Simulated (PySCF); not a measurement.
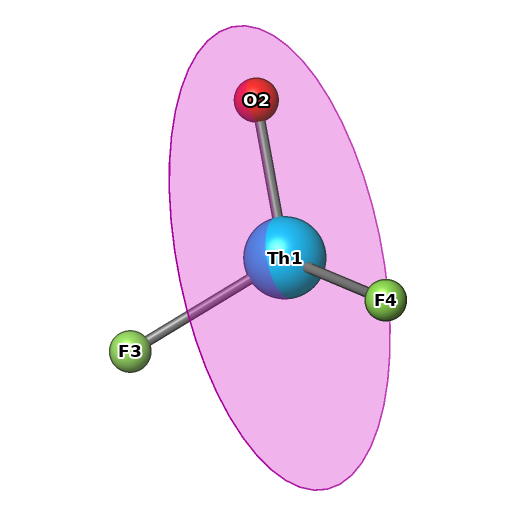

A disc through the centre of mass is drawn in. Distant atoms are faded towards the background colour. The species is neutral and a spin singlet. The geometry was computed by an optimisation with B3LYP/RSC97/def2-SVP with core potentials.

> Is the plane of the disc a mirror plane of the structure?

Yes. The reflection leaves Th1, O2 in place and moves F3 ↔ F4. The point group is Cs.

The search tried a few shapes and spins; others may lie lower.

Time and hardware: the calculation behind this (4 atoms in its input) needed 85 s of wall time on 4 threads of Arm Neoverse V2. The host was shared, so the time is rough.
